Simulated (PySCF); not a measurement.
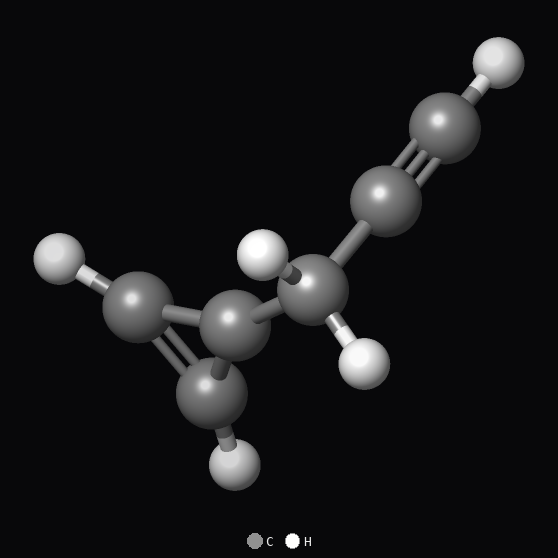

The picture shows a molecular structure as a ball-and-stick model. Multiple sticks mark multiple bonds (one Kekulé form).

The species has charge +1 and is a spin singlet. Computed geometry: PBE0-D3(BJ)/def2-SVP optimisation. No frequency run is at hand to confirm it as a minimum.

Question: Which formula does it have?

Answer: C₆H₅⁺, 11 atoms: 6 carbon and 5 hydrogen.

Question: Name functional groups in it.

Answer: Among them: alkyne.

Question: Describe its rings.

Answer: Independent rings (smallest set): 1 of 3 members, 1 of them aromatic.

Run time: the PBE0-D3(BJ)/def2-SVP geometry optimisation behind this (11 atoms in its input) took 28 s (wall time) on one thread of Arm Neoverse V1, with a peak memory of 0.42 GiB. The host was shared, so the time is rough.
